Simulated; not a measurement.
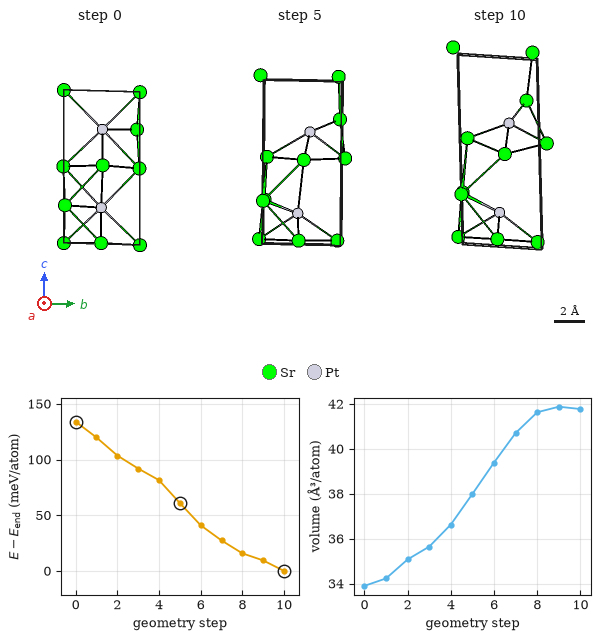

Frames of a relaxation of crystalline Sr3Pt (a generated structure, set up in P1) (coarse preliminary run), marked on the history of the run. The picture is a ball-and-stick view of the cell of the calculation, seen along the a axis.

Level of theory: DFT PBE, scalar-relativistic, plane waves, PAW. Settings: plane-wave cutoff 420 eV; k-point mesh 4 × 4 × 2; occupations gaussian; smearing width 0.1 eV; no spin polarisation; cell and atoms relaxed; force threshold 0.015 eV/Å; at most 120 steps.

Question: Describe the path.

Answer: The run was cut off at its time limit before the relaxation converged, so the last structure is only a point on the way. The energy falls by 134 meV per atom in 10 geometry steps. The largest force component goes from 0.75 to 0.12 eV/Å. Pressure: 0.45 GPa at the start and −0.05 GPa at the end. The atom that moves furthest relative to the cell is a Pt atom (1.41 Å along [−1 2 −2]). Largest moves by element: Pt 1.41 Å, Sr 0.95 Å. The volume changes by +23.2 %, with a 5.155 → 4.938 Å (−4.2 %), b 5.119 → 5.341 Å (+4.3 %), c 10.286 → 12.743 Å (+23.9 %), α 91.6° → 95.3°, β 90.5° → 92.9°, γ 88.2° → 90.1°. Some distances before and after: Pt–Sr 3.706 → 6.331 Å, Pt–Sr 3.600 → 5.764 Å, Pt–Sr 3.680 → 5.673 Å, Pt–Sr 3.790 → 5.607 Å. Near contacts open: Sr–Sr (3.79 → 5.50 Å). Among the angles between lasting bonds that change: Sr–Pt–Sr 89.9° → 132.0°, Sr–Pt–Sr 120.9° → 160.6°, Sr–Pt–Sr 123.8° → 161.2°. The space group stays P1 (No. 1). Cost: 5.2 min on 1 thread of Intel(R) Xeon(R) Platinum 8259CL CPU @ 2.50GHz (Skylake/Cascade Lake), on a shared host, peak memory 0.62 GiB. From step 0 to 5: a Pt atom moves most (0.81 Å), volume +12.1 %, energy −73.0 meV per atom. From step 5 to 10: a Sr atom moves most (0.67 Å), volume +9.9 %, energy −61.0 meV per atom.

```tsv
step	E − E(0), meV/atom	largest force component, eV/Å	pressure, GPa	volume, Å³/atom
0	0.00	0.7456	0.45	33.898
1	-14.18	0.4771	0.22	34.230
2	-30.40	0.1301	0.04	35.077
3	-42.08	0.1322	0.48	35.646
4	-52.51	0.2863	0.89	36.630
5	-73.03	0.1822	0.70	37.994
6	-93.01	0.1333	0.39	39.391
7	-106.63	0.2140	0.29	40.706
8	-118.21	0.1071	-0.05	41.629
9	-124.56	0.0946	-0.10	41.875
10	-134.00	0.1186	-0.05	41.772
```
